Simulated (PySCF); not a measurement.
BSiH$_{3}$O$_{4}$: EPR calculation

System: BSiH$_{3}$O$_{4}$, multiplicity 3, SMILES O[Si]OB(O)O.
Method: UKS B3LYP, IGLO-III on B O Si, pcH-1 on H, non-relativistic, mean-field spin-orbit, GIAO (PySCF 2.14.0).

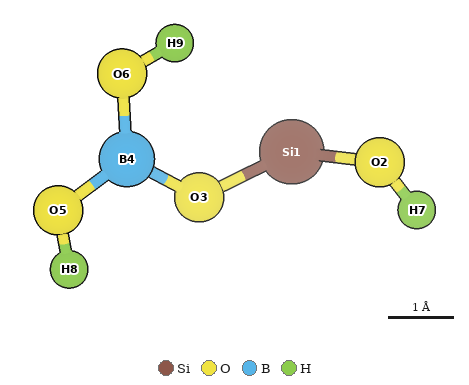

The structure as given in the input (ball-and-stick view, seen on its broad side; atoms are numbered from 1 in the order of the input). Bond lengths as drawn: B–O 1.35 to 1.39 Å, H–O 0.96 to 0.97 Å and O–Si 1.67 Å.

Input:
```
{"job": {"kind": "epr"}, "charge": 0, "multiplicity": 3}
Si     1.416405     0.362913    -0.775411
O      2.688816     0.207409     0.298954
O      0.004561    -0.480050    -0.466401
B     -1.202928    -0.022369     0.059596
O     -2.221092    -0.908432     0.179570
O     -1.403270     1.257567     0.452420
H      3.334527    -0.461475     0.041474
H     -1.960306    -1.778788    -0.135572
H     -0.612252     1.799818     0.337041
```

The first line tells a small driver script what to run in PySCF; the rest is the geometry in Å.

Run on 1 CPU thread, shared host.

Launched with:
```bash
OMP_NUM_THREADS=1 python <driver script> task.json out
```

Output:
```
UKS, coarse grid
  cycle   1  E = -617.00779973  |g| = 1.00e+00
  cycle   2  E = -616.08162861  |g| = 1.82e+00
  cycle   3  E = -617.34750316  |g| = 1.45e-01
  cycle   4  E = -617.35375340  |g| = 1.07e-01
  cycle   5  E = -617.35748918  |g| = 2.23e-02
  cycle   6  E = -617.35770270  |g| = 4.85e-03
  cycle   7  E = -617.35771218  |g| = 2.15e-03
  cycle   8  E = -617.35771397  |g| = 1.55e-03
  cycle   9  E = -617.35771504  |g| = 3.59e-04
UKS, final grid
  cycle   1  E = -617.35771405  |g| = 5.90e-04
  cycle   2  E = -617.35771374  |g| = 1.12e-03
  cycle   3  E = -617.35771418  |g| = 8.30e-05
  cycle   4  E = -617.35771418  |g| = 2.46e-05
E = -617.35771418 Eh   <S^2> = 2.0023 (exact 2.0000)
g shifts (ppm)      1          2          3
  rmc          -182       -182       -182
  gc             53         31         40
  oz_so       -3075       -918       -274
  total       -3203      -1069       -416
hyperfine (MHz)  atom isotope    a_iso     a_fc   dipolar eigenvalues
    0  29Si    -776.89    -778.31    -80.07      8.10     71.96
    1   17O     -36.01     -35.99    -23.14      7.56     15.59
    2   17O     -36.80     -36.77    -19.18      4.10     15.08
    3   11B       6.03       6.03     -1.99     -1.11      3.11
    4   17O      -1.15      -1.15     -2.04      0.96      1.08
    5   17O      -3.40      -3.40     -3.08      1.42      1.66
    6    1H      21.74      21.72     -9.58     -3.16     12.74
    7    1H       0.31       0.31     -1.70     -0.71      2.41
    8    1H      -2.33      -2.33     -5.66     -2.87      8.54
zero-field splitting (cm-1)  D = 0.1736  E = 0.0308  (spin-spin -0.2175, spin-orbit -0.2670)
```

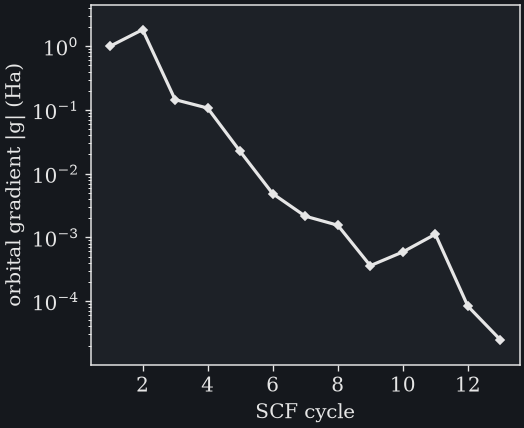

Convergence of the self-consistent field: orbital gradient |g| against the SCF cycle. All cycles printed in the log are drawn one after another.

Results in brief:

```json
{"quantity": "outcome", "value": "converged"}
{"quantity": "total energy", "value": "−617.357714 hartree"}
{"quantity": "⟨S²⟩", "value": "2.002"}
{"quantity": "isotropic g", "value": "2.0008"}
{"quantity": "wall time", "value": "61 s"}
{"quantity": "peak memory", "value": "0.84 GiB"}
```

Hardware used: one thread of Arm Neoverse V2. The machine was shared with other jobs.
